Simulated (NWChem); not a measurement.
Single-point calculation, with input and output: CHBrF₂ (part 1 of 2)

- system: CHBrF₂, multiplicity 3
- method: PBE/aug-cc-pVDZ, UKS (NWChem 7.3.0)

The run did not end well. The geometry is that of the parent species in another charge or spin state. The geometry comes from this level: PBE0-D4/def2-TZVP.

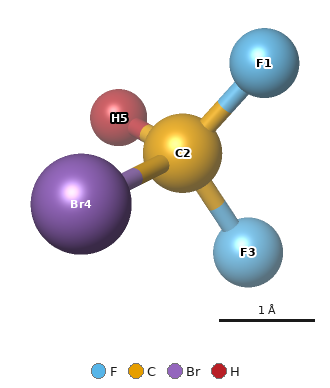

Figure 1. The input geometry (ball-and-stick view, seen at a tilt; atoms are numbered from 1 in the order of the input).

Input:
```
start chbrf2
title "CHBrF2 PBE"
memory total 2200 mb
charge 0

geometry units bohr noautosym nocenter noautoz
 F    0.32945485  -1.17890564   2.26980674
 C    0.26788758   0.03633943   0.06608372
 F    1.33768043  -1.42455114  -1.68276332
 Br  -3.20378498   0.73652076  -0.86300013
 H    1.26876212   1.83057770   0.20987298
end

basis spherical bse
 * library aug-cc-pVDZ
end

dft
 xc xpbe96 cpbe96
 mult 3
 grid fine
 convergence energy 1e-08
 iterations 100
 mulliken
end

task dft
```

Run on 1 thread of Intel Xeon (Granite Rapids), 12 GiB of memory available, shared host.

Run as:
```bash
nwchem chbrf2.nw > chbrf2.out
```

Log:
```
Northwest Computational Chemistry Package (NWChem) 7.3.0
             --------------------------------------------------------

           Job information
           ---------------

    nwchem branch   = 7.3.0
    use scalapack   = T
    input           = chbrf2.nw
    prefix          = chbrf2.
    data base       = ./chbrf2.db
    status          = startup
    nproc           =        1

           Memory information
           ------------------

    heap     =     72089596 doubles =      550.0 Mbytes
    stack    =     72089601 doubles =      550.0 Mbytes
    global   =    144179200 doubles =     1100.0 Mbytes (distinct from heap & stack)
    total    =    288358397 doubles =     2200.0 Mbytes
    verify   = yes
    hardfail = no

           Directory information
           ---------------------

  0 permanent = .
  0 scratch   = .

                                NWChem Input Module
                                -------------------

                                    CHBrF2 PBE
                                    ----------

                             Geometry "geometry" -> ""
                             -------------------------

 Output coordinates in a.u. (scale by  1.000000000 to convert to a.u.)

  No.       Tag          Charge          X              Y              Z
 ---- ---------------- ---------- -------------- -------------- --------------
    1 F                    9.0000     0.32945485    -1.17890564     2.26980674
    2 C                    6.0000     0.26788758     0.03633943     0.06608372
    3 F                    9.0000     1.33768043    -1.42455114    -1.68276332
    4 Br                  35.0000    -3.20378498     0.73652076    -0.86300013
    5 H                    1.0000     1.26876212     1.83057770     0.20987298

      Atomic Mass
      -----------

      F                 18.998400
      C                 12.000000
      Br                79.916500
      H                  1.007825

 Effective nuclear repulsion energy (a.u.)     258.8056378550

            Nuclear Dipole moment (a.u.)
            ----------------------------
        X                 Y               Z
 ---------------- ---------------- ----------------
   -94.2521691800     4.3957298600   -24.3152384700

            XYZ format geometry
            -------------------
     5
 geometry
 F                     0.17434001    -0.62385004     1.20113009
 C                     0.14176001     0.01923000     0.03497000
 F                     0.70787005    -0.75384005    -0.89048006
 Br                   -1.69537012     0.38975003    -0.45668003
 H                     0.67140005     0.96870007     0.11106001

 ==============================================================================
                                internuclear distances
 ------------------------------------------------------------------------------
       center one      |      center two      | atomic units |       a.u.
 ------------------------------------------------------------------------------
    2 C                |   1 F                |     2.51734  |     2.51734
    3 F                |   2 C                |     2.51736  |     2.51736
    4 Br               |   2 C                |     3.66142  |     3.66142
    5 H                |   2 C                |     2.05954  |     2.05954
 ------------------------------------------------------------------------------
                         number of included internuclear distances:          4
 ==============================================================================

 ==============================================================================
                                 internuclear angles
 ------------------------------------------------------------------------------
        center 1       |       center 2       |       center 3       |  degrees
 ------------------------------------------------------------------------------
    1 F                |   2 C                |   3 F                |   108.52
    1 F                |   2 C                |   4 Br               |   109.73
    1 F                |   2 C                |   5 H                |   110.34
    3 F                |   2 C                |   4 Br               |   109.73
    3 F                |   2 C                |   5 H                |   110.34
    4 Br               |   2 C                |   5 H                |   108.17
 ------------------------------------------------------------------------------
                            number of included internuclear angles:          6
 ==============================================================================

 Summary of "ao basis" -> "" (spherical)
 ------------------------------------------------------------------------------
       Tag                 Description            Shells   Functions and Types
 ---------------- ------------------------------  ------  ---------------------
 *                        aug-cc-pVDZ                 on all atoms

  pbe96 is a nonlocal functional; adding pw91lda local functional.

                                 NWChem DFT Module
                                 -----------------

                                    CHBrF2 PBE

                      Basis "ao basis" -> "ao basis" (spherical)
                      -----
  [basis functions not shown]

 Summary of "ao basis" -> "ao basis" (spherical)
 ------------------------------------------------------------------------------
       Tag                 Description            Shells   Functions and Types
 ---------------- ------------------------------  ------  ---------------------
 F                        aug-cc-pVDZ                9       23   4s3p2d
 C                        aug-cc-pVDZ                9       23   4s3p2d
 Br                       aug-cc-pVDZ               14       36   6s5p3d
 H                        aug-cc-pVDZ                5        9   3s2p

 Summary of "ao basis" -> "ao basis" (spherical)
 ------------------------------------------------------------------------------
       Tag                 Description            Shells   Functions and Types
 ---------------- ------------------------------  ------  ---------------------
 F                        aug-cc-pVDZ                9       23   4s3p2d
 C                        aug-cc-pVDZ                9       23   4s3p2d
 Br                       aug-cc-pVDZ               14       36   6s5p3d
 H                        aug-cc-pVDZ                5        9   3s2p

  Caching 1-el integrals
  itol2e modified to match energy
  convergence criterion.
  tol_rho modified to match energy
  convergence criterion.

            General Information
            -------------------
          SCF calculation type: DFT
          Wavefunction type:  spin polarized.
          No. of atoms     :     5
          No. of electrons :    60
           Alpha electrons :    31
            Beta electrons :    29
          Charge           :     0
          Spin multiplicity:     3
          Use of symmetry is: off; symmetry adaption is: off
          Maximum number of iterations: 100
          AO basis - number of functions:   114
                     number of shells:    46
          Convergence on energy requested:  1.00D-08
          Convergence on density requested:  1.00D-05
          Convergence on gradient requested:  5.00D-04

              XC Information
              --------------
          PerdewBurkeErnzerhof Exchange Functional  1.000
            Perdew 1991 LDA Correlation Functional  1.000 local
           PerdewBurkeErnz. Correlation Functional  1.000 non-local

             Grid Information
             ----------------
          Grid used for XC integration:  fine
          Radial quadrature: Mura-Knowles
          Angular quadrature: Lebedev.
          Tag              B.-S. Rad. Rad. Pts. Rad. Cut. Ang. Pts.
          ---              ---------- --------- --------- ---------
          F                   0.50       70          12.0       590
          C                   0.70       70          12.0       590
          Br                  1.15      140          13.0       974
          H                   0.35       60          13.0       590
          Grid pruning is: on
          Number of quadrature shells:   410
          Spatial weights used:  Erf1

          Convergence Information
          -----------------------
          Convergence aids based upon iterative change in
          total energy or number of iterations.
          Levelshifting, if invoked, occurs when the
          HOMO/LUMO gap drops below (HL_TOL):  1.00D-02
          DIIS, if invoked, will attempt to extrapolate
          using up to (NFOCK): 10 stored Fock matrices.

                    Damping( 0%)  Levelshifting(0.5)       DIIS
                  --------------- ------------------- ---------------
          dE  on:    start            ASAP                start
          dE off:    2 iters        100 iters           100 iters

      Screening Tolerance Information
      -------------------------------
          Density screening/tol_rho:  1.00D-11
          AO Gaussian exp screening on grid/accAOfunc:  18
          CD Gaussian exp screening on grid/accCDfunc:  20
          XC Gaussian exp screening on grid/accXCfunc:  20
          Schwarz screening/accCoul:  1.00D-09

      Superposition of Atomic Density Guess
      -------------------------------------

 Sum of atomic energies:       -2809.31762932

      Non-variational initial energy
      ------------------------------

 Total energy =   -2810.382521
 1-e energy   =   -4426.494392
 2-e energy   =    1357.306233
 HOMO         =      -0.378720
 LUMO         =       0.035970

   Time after variat. SCF:      3.4

     ---------------------------------------------
      Total Density - Mulliken Population Analysis
     ---------------------------------------------

    Atom       Charge   Shell Charges
 -----------   ------   -------------------------------------------------------
    1 F    9     9.57   2.00  0.91  1.02  0.12  3.42  2.02  0.06  0.00  0.01
    2 C    6     3.00   2.01  0.66  0.26 -1.33  1.26  0.25 -0.21  0.16 -0.04
    3 F    9     9.57   2.00  0.91  1.02  0.12  3.42  2.02  0.06  0.00  0.01
    4 Br  35    34.79   2.00  2.00  2.02  1.03  0.88  0.05  6.00  6.00  2.38  2.07  0.32  9.97  0.06  0.01
    5 H    1     3.06   0.64  0.65  1.76  0.02 -0.01
```

Run time: the NWChem run behind this (5 atoms in its input) was stopped at its time limit after 11 min of wall time on one thread of Intel Xeon 6975P-C (Granite Rapids). The machine was shared, so the time is rough.
